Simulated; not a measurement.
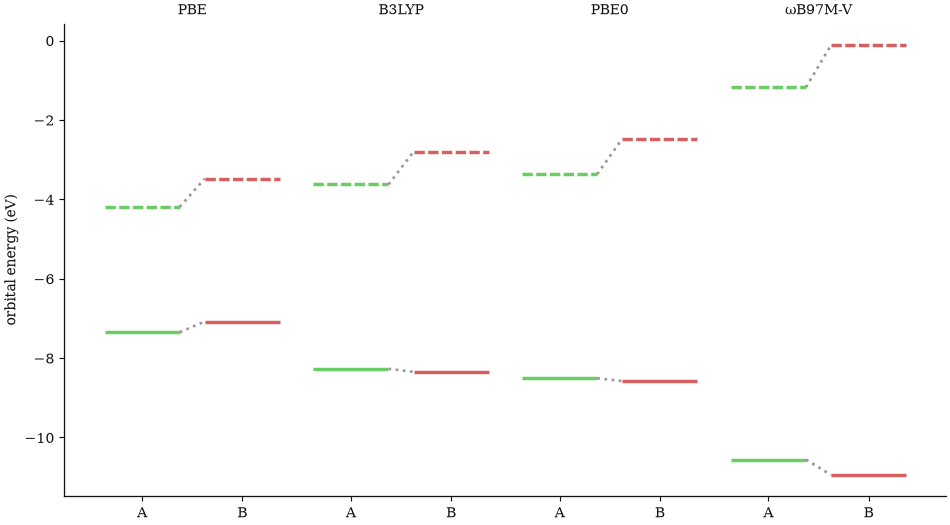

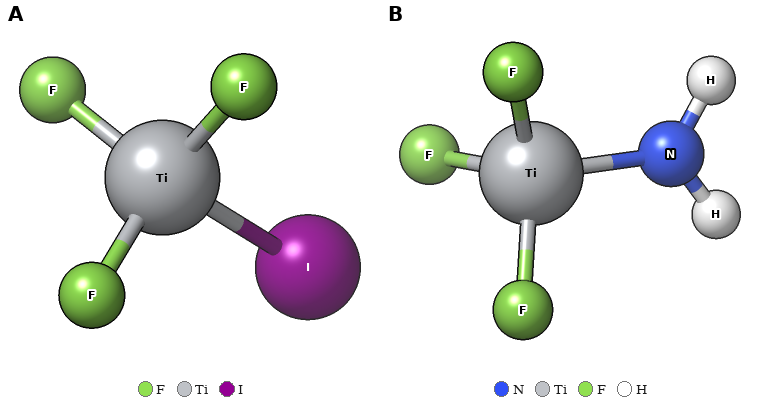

One change: A, TiIF₃ (SMILES [F][Ti]([F])([F])[I]), becomes B, TiNH₂F₃ (SMILES [NH2][Ti]([F])([F])[F]). I on Ti is replaced by NH₂. HOMO (solid) and LUMO (dashed) computed in def2-TZVPP at PBE0-D4/def2-TZVP geometries, both minima by their frequencies, gas phase.

Q: What does the change do to HOMO and LUMO?

A: PBE: the HOMO rises by 0.27 eV, the LUMO rises by 0.71 eV, and the separation goes from 3.16 to 3.60 eV. B3LYP: the HOMO falls by 0.08 eV, the LUMO rises by 0.83 eV, and the separation goes from 4.64 to 5.55 eV. PBE0: the HOMO falls by 0.07 eV, the LUMO rises by 0.90 eV, and the separation goes from 5.14 to 6.11 eV. ωB97M-V: the HOMO falls by 0.39 eV, the LUMO rises by 1.06 eV, and the separation goes from 9.38 to 10.83 eV.

Q: Do the functionals agree on the effect?

A: Not on every direction; the HOMO shift lies between −0.39 and 0.27 eV and the LUMO shift between 0.71 and 1.06 eV, while the separations themselves differ by up to 7.2 eV between functionals.

Note: core potentials past krypton; spin-orbit coupling is left out, and with I it can shift these values.
